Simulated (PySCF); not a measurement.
C₆H₇P (SMILES C#CP(C#C)CC)

```yaml
atoms:
  - { symbol: C, position_ang: [2.8973, -1.1115, -0.6973] }
  - { symbol: C, position_ang: [2.0467, -0.7124, 0.1051] }
  - { symbol: P, position_ang: [0.5405, -0.3105, 1.0650] }
  - { symbol: C, position_ang: [0.4491, 1.3467, 0.6129] }
  - { symbol: C, position_ang: [1.0466, 2.4824, 0.2429] }
  - { symbol: C, position_ang: [-0.6899, -0.6847, -0.2818] }
  - { symbol: C, position_ang: [-2.1727, -0.4010, 0.2649] }
  - { symbol: H, position_ang: [3.7282, -1.4825, -1.2408] }
  - { symbol: H, position_ang: [0.8708, 3.5258, 0.2348] }
  - { symbol: H, position_ang: [-0.6407, -1.6619, -0.5757] }
  - { symbol: H, position_ang: [-0.4601, -0.0792, -1.2059] }
  - { symbol: H, position_ang: [-2.5103, -1.3883, 0.9200] }
  - { symbol: H, position_ang: [-2.7396, -0.2051, -0.8566] }
  - { symbol: H, position_ang: [-2.1673, 0.6453, 0.7901] }
```

Geometry: GFN2-xTB, normal-mode sample at 600 K.

All numbers below come from B3LYP/def2-SVPD, SCF density, gas phase (PySCF 2.14.0).

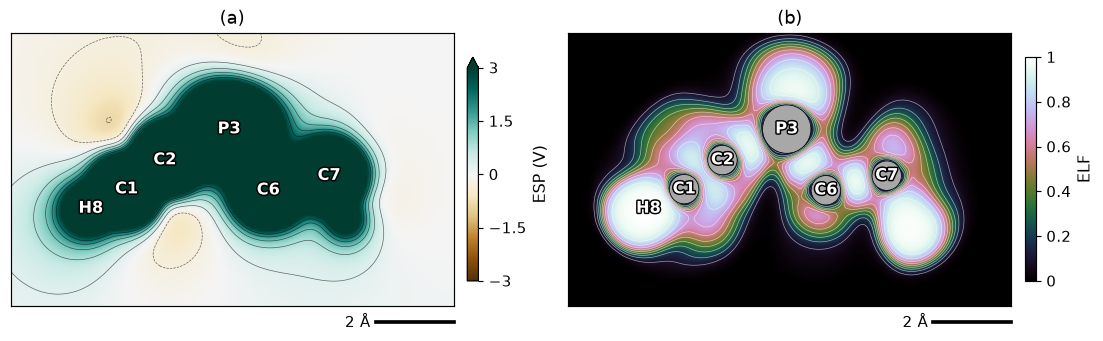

Figure 1. (a) electrostatic potential; (b) ELF on the plane of atoms C2, P3 and C6. Grey discs cover the atomic cores in the ELF map.

### Interpret the plot.

Atoms in the plane: C, P and H. C–C (1.24 Å): the ELF peaks at about 0.85 between the atoms (a short, multiple covalent bond). C–P (1.83 Å): the ELF peaks at about 0.95 between the atoms; a covalent bond. The ELF also peaks beside P3, away from the bonds: lone-pair regions. Outside the dense part of the molecule the potential is most negative (−0.8 V) near C2.

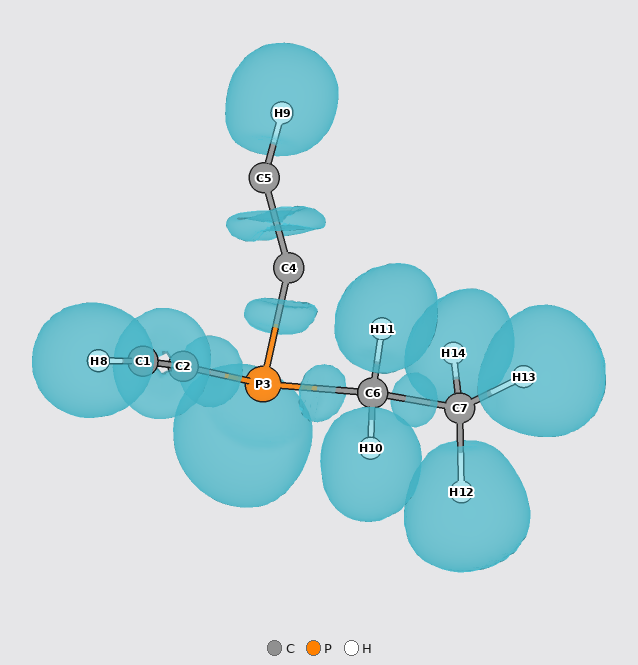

Figure 2. Isosurface of the ELF at 0.85 (cyan), seen at a tilt. Core shells and regions of very low density are left out.

### Describe the localisation domains.

At this value the surface marks out three regions between bonded C–C atoms (shared pairs), three regions between bonded C–P atoms (shared pairs), seven regions around hydrogen nuclei and one lobe on P, pointing away from the bonds (lone pairs). Profiles from the grid: C–P (1.72 Å): the ELF peaks at about 0.95 between the atoms, as expected for a covalent bond.

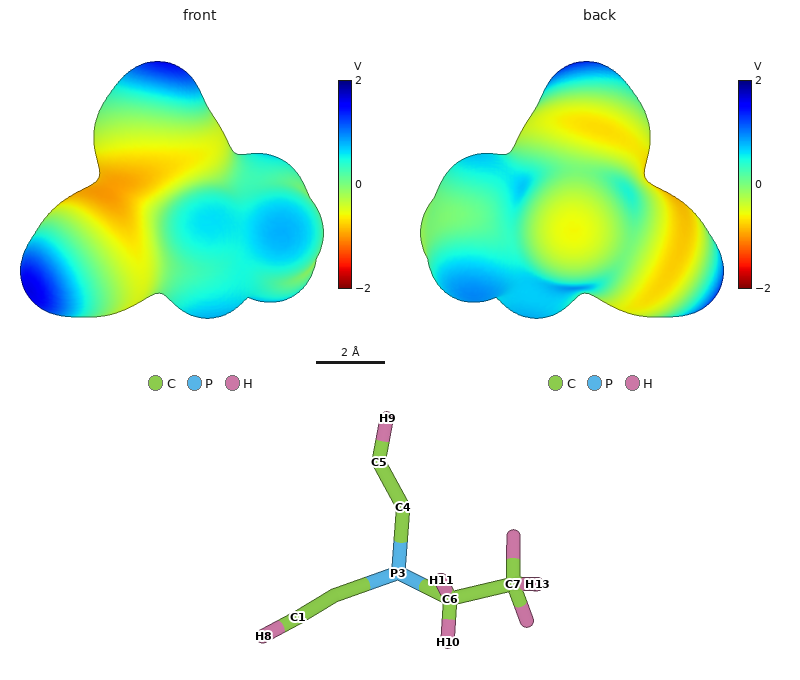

Figure 3. The electrostatic potential painted on the density surface at 0.002 e/bohr³, seen from the front and from behind; red is negative and blue positive. The bare structure is drawn below in the same view.

### Which sites attract a positive test charge, and which a negative one?

A positive charge is drawn to the negative regions and a negative charge to the positive ones. The most negative region (about −1.0 V, or −23 kcal/mol for a unit charge) lies over C1, C2 and C5, the most positive (about +1.5 V, or +35 kcal/mol for a unit charge) over H8.

### What dipole moment does the calculation give?

Its dipole moment is 1.09 D.

Time and hardware: the TDDFT B3LYP/def2-SVPD run behind this (14 atoms in its input) needed 87 s of wall time on one thread (processor not recorded).
